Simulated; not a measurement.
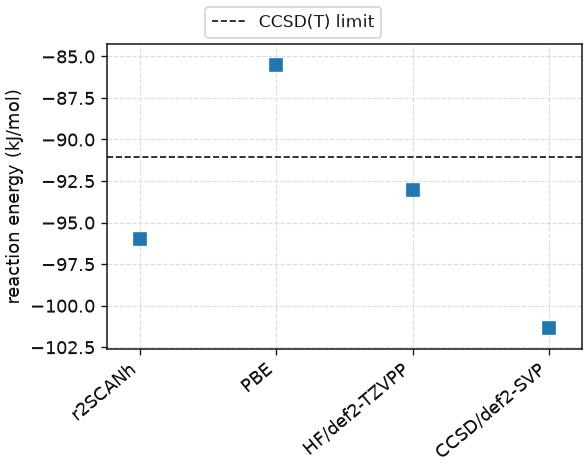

Electronic reaction energy of BSiH₃OF₂ (O[SiH2]B(F)F) + CH₄S (CS) → CH₃BF₂S (CSB(F)F) + SiH₄O (O[SiH3]) (SMILES in brackets) at several levels (functionals in def2-TZVPP unless a basis is named), isolated molecules at PBE0-D4 triple-zeta geometries, minima by their frequencies, no zero-point or thermal terms. The line is frozen-core CCSD(T) at the basis limit (MP2 extrapolated from triple and quadruple zeta, plus CCSD(T) less MP2 in a smaller set). The distance of CCSD/def2-SVP to the limit includes basis error.

### What do zero-point energy and temperature add?

Zero-point change 1.5 kJ/mol; at 298.15 K and 1 bar the CCSD(T) limit plus thermal terms gives an enthalpy of reaction of −90.7 and a free energy of −87.9 kJ/mol (harmonic PBE0-D4 modes, ideal gas).

### Give the values.

```
        level  kJ/mol  less CCSD(T) limit
      r2SCANh   −96.0                −4.9
          PBE   −85.5                 5.5
HF/def2-TZVPP   −93.0                −2.0
CCSD/def2-SVP  −101.4               −10.3
CCSD(T) limit   −91.0                 0.0
```

Known limits of this run: one conformer of each flexible molecule.
